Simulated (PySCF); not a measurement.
```csv
atom,x (Å),y (Å),z (Å)
Zn,0.0000,0.0000,-1.3980
Ge,0.0000,0.0000,1.2090
```

Computed with PBE0/pcseg-1, non-relativistic, at a bond length of 2.607 Å in PySCF 2.14.0.

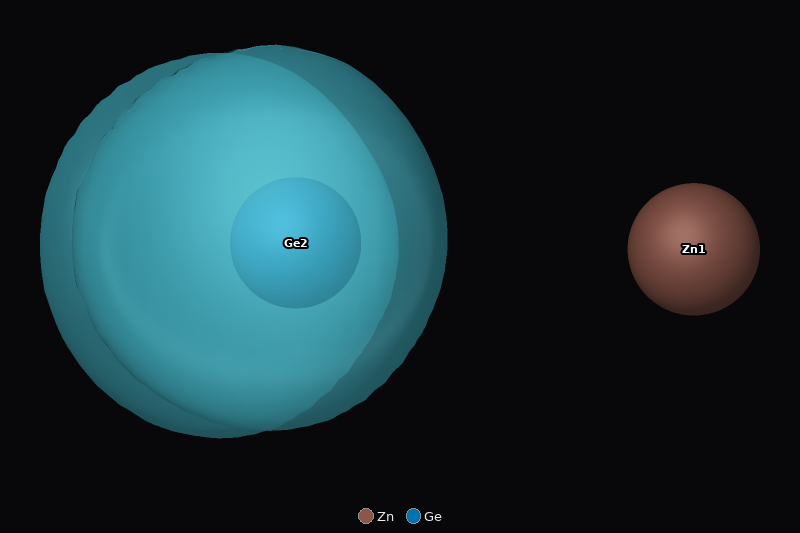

ZnGe (charge +1, doublet). Isosurface of the ELF at 0.75 (cyan), seen from one side. Core shells and regions of very low density are left out.

### What do the ELF domains correspond to?

The ELF exceeds this value in two lobes on Ge, pointing away from the bonds (non-bonding electrons).

Values along some short contacts:
Zn–Ge (2.61 Å): the ELF reaches about 0.60 near the midpoint.
